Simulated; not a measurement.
# ZrWS3: what a guessed cell relaxes into, part 2 of 2

Aim: relax a trial structure of ZrWS3 and see where it ends.

DFT PBE, scalar-relativistic, plane waves, PAW. Earlier steps stand in the parts before.

**4. Final relaxation**

The end of the coarse run is made exact in the group found at a tolerance of 0.06 Å and reduced to its primitive cell.

input.yaml

```yaml
crystal:
  lattice:
    - [4.6483096849, 0.0, 0.0]
    - [0.0, 4.6483096849, 0.0]
    - [0.0, 0.0, 4.6483096849]
  atoms:
    - { symbol: Zr, position: [0.5, 0.5, 0.5], spin: 0.94 }
    - { symbol: W, position: [0.0, 0.0, 0.0] }
    - { symbol: S, position: [0.5, 0.0, 0.0] }
    - { symbol: S, position: [0.0, 0.5, 0.0] }
    - { symbol: S, position: [0.0, 0.0, 0.5] }
basis:
  ecutwfc: 420
kpoints:
  mp_grid: { grid: [8, 8, 8] }
hamiltonian:
  xc: pbe
scf:
  occupations: { method: gaussian, width: 0.1 }
output:
  forces: true
  stress: true
  eigenvalues: true
  populations: true
  write_density: true
  write_potential: true
  elf: true
  volumetric_format: npy
magnetization:
  spin_polarized: true
relax:
  adjacent_minimum: "off"
  f_tol: 0.01
  max_steps: 80
  cell: { stress_tol: 0.05 }
```

Command:

```
$ dft run input.yaml --threads 1 --pin off --max-ram 2560MiB --backend cpu --events-out ev --progress --plain --runs-dir out
```

Standard output (excerpt; [...] marks lines left out):

```text
Warning: RAYON_NUM_THREADS=1 ignored (pool sized by the plan → 1); use --threads N
[...]
Pseudopotentials: kind: paw
Pseudopotential: Zr, paw, valence charge 12, recommended cutoff 420 eV (normal), Zr.paw
Pseudopotential: W, paw, valence charge 14, recommended cutoff 420 eV (normal), W.paw
Pseudopotential: S, paw, valence charge 6, recommended cutoff 420 eV (normal), S.paw
Functional definition: PBE
[...]
Crystal: 5 atoms, lattice volume = 100.435 Å³
Basis set: ecut = 420 eV, 1935 PW (Γ), exchange–correlation on 64×64×64 points (8 copies of the dense FFT grid, shifted against one another)
Bands: 28, of which v1, the nominal top of the filled ones, is band 22 counted from 1 (21 counted from 0)
Symmetry: 48 space group operations
Space group: Pm-3m (ITA 221), of the structure as read, at distance tolerance 4.6e-5 Å
Magnetic group: BNS 221.92 (UNI 1594), of the structure as read, at distance tolerance 4.6e-5 Å
[...]
  F+E_penalty+E_count = -17274.68417155 eV   max|allowed force component| = 3.326e-30 eV/Å   (the final SCF, on the basis selected at the relaxed cell)
  cell:  # Å, volume = 100.6944 Å³
    - [4.652307705306005, 3.222421847054164e-35, 8.024708101613482e-36]
    - [3.222421847054164e-35, 4.652307705306005, 0.0]
    - [8.024708101613482e-36, 0.0, 4.652307705306005]
  atoms:
    - { symbol: Zr, position: [0.5, 0.5, 0.5] }
    - { symbol: W, position: [2.8053532464677953e-37, -1.8882185312764007e-38, 8.362110638509774e-38] }
    - { symbol: S, position: [0.5, -1.8882185312763415e-38, 7.013383116169474e-38] }
    - { symbol: S, position: [-7.98446693225449e-37, 0.5, -1.0789820178722286e-38] }
    - { symbol: S, position: [-3.668538860765579e-37, -4.5856735759569735e-38, 0.5] }
--- Löwdin populations: 5 sites ---
  site symbol       q [e]    m [muB]
     0     Zr     11.2010     1.5392
     1      W     13.6425     0.2359
     2      S      6.2860    -0.0579
     3      S      6.2860    -0.0579
     4      S      6.2860    -0.0579
  spilling = 0.006783 (of n_electrons = 44.000000)
```

It took 41 s on 1 thread of Arm Neoverse V2, shared host; peak memory 0.52 GiB.

Step by step:

```csv
step,E - E(step 1) (eV/cell),largest force component (eV/Å),pressure (GPa),volume (Å³)
1,0.0000,0.0000,0.25,100.44
2,-0.0001,0.0000,-0.04,100.69
3,-0.0002,0.0000,-0.04,100.69
```

Step 1 is the start. Step 3 repeats the geometry before it on a plane-wave basis chosen anew for that cell, so its energy need not be comparable with the rows above.

|  | before | after | change |
| --- | --- | --- | --- |
| a (Å) | 4.648 | 4.652 | +0.1 % |
| b (Å) | 4.648 | 4.652 | +0.1 % |
| c (Å) | 4.648 | 4.652 | +0.1 % |
| volume (Å³/atom) | 20.09 | 20.14 | +0.3 % |
| shortest distance (Å) | 2.324 | 2.326 | +0.1 % |
| space group (0.01 Å) | Pm-3m | Pm-3m | same |

The run keeps the 48 symmetry operations of the start, so it could not have lowered the symmetry.

Site by site:

```tsv
atom	moment in the atom's sphere (μB)	Löwdin electrons
Zr1	1.12	11.20
W2	0.15	13.64
S3	-0.03	6.29
S4	-0.03	6.29
S5	-0.03	6.29
```

The Löwdin counts miss 0.30 of the 44 electrons, which the atomic orbitals do not span, so they are no charges.

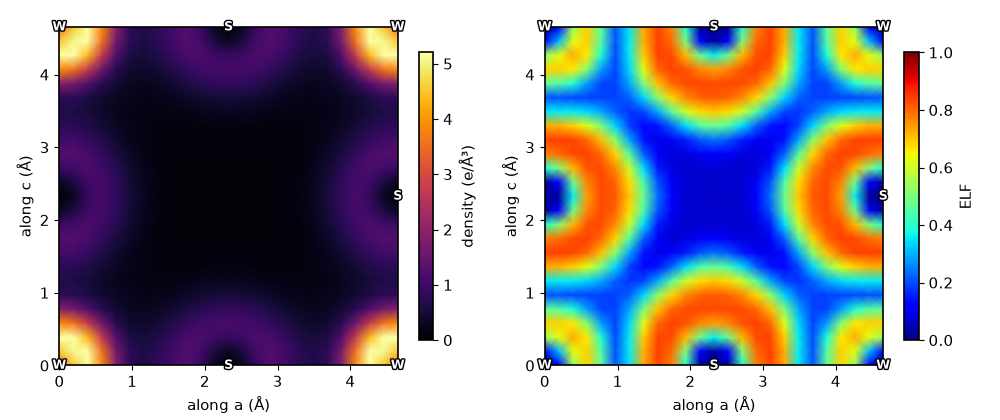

Density (left) and ELF (right) in a lattice plane of the grid's cell (edges 4.65 and 4.65 Å, at 1.000 of the third edge), which holds W and S. Only atoms in the plane are labelled. Both are smooth fields of the valence electrons: close to the nuclei they are not physical.

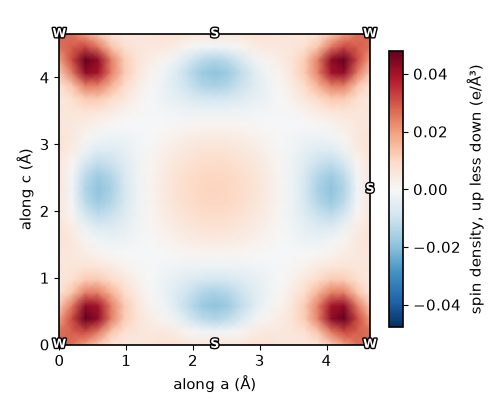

Spin density in a lattice plane of the grid's cell (edges 4.65 and 4.65 Å, at 1.000 of the third edge), which holds W and S.

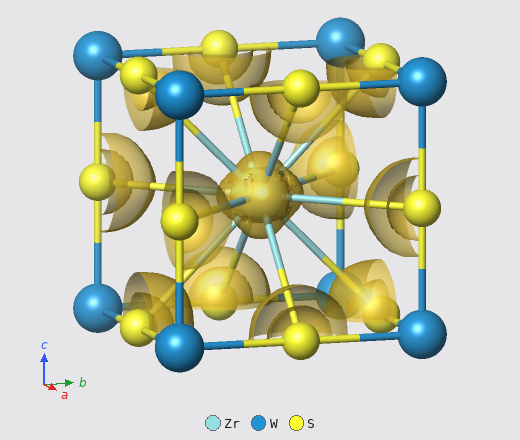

Surface of ELF = 0.79, drawn in one cell.

Maxima of ELF outside the ion cores: 0.85 in the shell around S, 0.8 Å from S.

**5. Changed: occupations.method cold, occupations.width 0.01, n_extra_bands 4**

input.yaml

```yaml
crystal:
  lattice:
    - [4.6523077053, 0.0, 0.0]
    - [0.0, 4.6523077053, 0.0]
    - [0.0, 0.0, 4.6523077053]
  atoms:
    - { symbol: Zr, position: [0.5, 0.5, 0.5], spin: 0.94 }
    - { symbol: W, position: [0.0, 0.0, 0.0] }
    - { symbol: S, position: [0.5, 0.0, 0.0] }
    - { symbol: S, position: [0.0, 0.5, 0.0] }
    - { symbol: S, position: [0.0, 0.0, 0.5] }
basis:
  ecutwfc: 420
kpoints:
  mp_grid: { grid: [8, 8, 8] }
hamiltonian:
  xc: pbe
scf:
  occupations: { method: cold, width: 0.01 }
  n_extra_bands: 4
output:
  forces: true
  eigenvalues: true
  stress: true
magnetization:
  spin_polarized: true
```

Command:

```
$ dft run input.yaml --threads 1 --pin off --max-ram 2560MiB --backend cpu --events-out ev --progress --plain --runs-dir out
```

Standard output (excerpt; [...] marks lines left out):

```text
Warning: the band count 26 (scf.n_extra_bands) hosts the net moment |M| = 0.9400 μB (N_el = 44) but caps the reachable moment at 2·n_bands − N_el = 8.0000 μB, below the 28 bands that the automatic rule leaves for it — a moment growing past the seed, or the majority channel's smearing [...]
Warning: RAYON_NUM_THREADS=1 ignored (pool sized by the plan → 1); use --threads N
scf.n_extra_bands = 4 over 22 filled bands (N_el = 44.0): the run solves 26 bands
[...]
[... 5 set-up lines as earlier in the session ...]
[...]
Crystal: 5 atoms, lattice volume = 100.694 Å³
Basis set: ecut = 420 eV, 1935 PW (Γ), exchange–correlation on 64×64×64 points (8 copies of the dense FFT grid, shifted against one another)
[...]
Magnetization: 1.6484 μB (22.8242 up, 21.1758 down)
Absolute magnetization: 1.8889 μB (∫|ρ↑−ρ↓|, with the PAW one-centre terms)
Spin contamination: 0.0612 ħ² per cell (⟨S²⟩ above its minimum at these occupations)
Per-site moments (μB) at R_I (Å): [(1.1281501935955673, 1.356992309715923), (0.16023696553845548, 0.959538464218125), (-0.03265427446951441, 0.959538464218125), (-0.032654274469514376, 0.959538464218125), (-0.03265427446951445, 0.959538464218125)]
Free energy (F): -17274.669609 eV
[...]
E sigma→0 (E₀):  -17274.669631 eV
Entropy (-TS):   0.000066 eV (0.013 meV/atom)
Fermi energy:    11.491228 eV
[...]
--- Forces (eV/Å), atoms counted from 1 ---
  atom   1  Zr     0.00000000    -0.00000000    -0.00000000
  atom   2  W     -0.00000000     0.00000000     0.00000000
  atom   3  S      0.00000000    -0.00000000     0.00000000
  atom   4  S      0.00000000     0.00000000     0.00000000
  atom   5  S      0.00000000     0.00000000     0.00000000
[...]
--- Stress (GPa, compression-positive) ---
       -0.057630       0.000000       0.000000
        0.000000      -0.057630       0.000000
        0.000000       0.000000      -0.057630
  P = ⅓ Tr σ = -0.0576 GPa (-0.576 kbar)
--- Band table (eV; the first three rows and the last of 70) ---
[... band rows left out ...]
[...]
```

Run time: 20 s. Hardware: 1 thread of Arm Neoverse V2, shared host; peak memory 0.46 GiB.

```tsv
run	ending	energy change	pressure (GPa)	gap (eV)	abs. moment (μB)	force (eV/Å)	cycles	time
step 4	converged	0	0.0	0.00	1.88	0.00	-	41 s
variant	converged	+0.2 meV/atom (σ→0)	-0.1	0.00	1.89	0.00	18	20 s
```

Changing the smearing and band count leaves the energy as it was (+0.2 meV/atom).

**6. What came out**

This closing draws on all 2 parts. Changes of volume or cell count from the first structure of part 1.

| quantity | value |
| --- | --- |
| symmetry at the end (tolerance 0.05 Å) | space group Pm-3m (No. 221) |
| conventional cell | a = 4.652 Å, b = 4.652 Å, c = 4.652 Å, α = 90.00°, β = 90.00°, γ = 90.00° |
| volume | 20.14 Å³/atom |
| energy over the elements | +0.03 eV/atom |
| gap on the mesh | none (metal) |
| total moment | 1.63 μB/cell |

The space group Pm-3m (No. 221) is kept, and the volume per atom shrinks by 19.5 % from the first guess. The formation energy of this structure is too near zero to say whether it is bound against the elements. No finished test with a distortion of lower symmetry is shown, so the end may be a saddle point. Spin-orbit coupling is left out for W. Other magnetic orders were not searched.
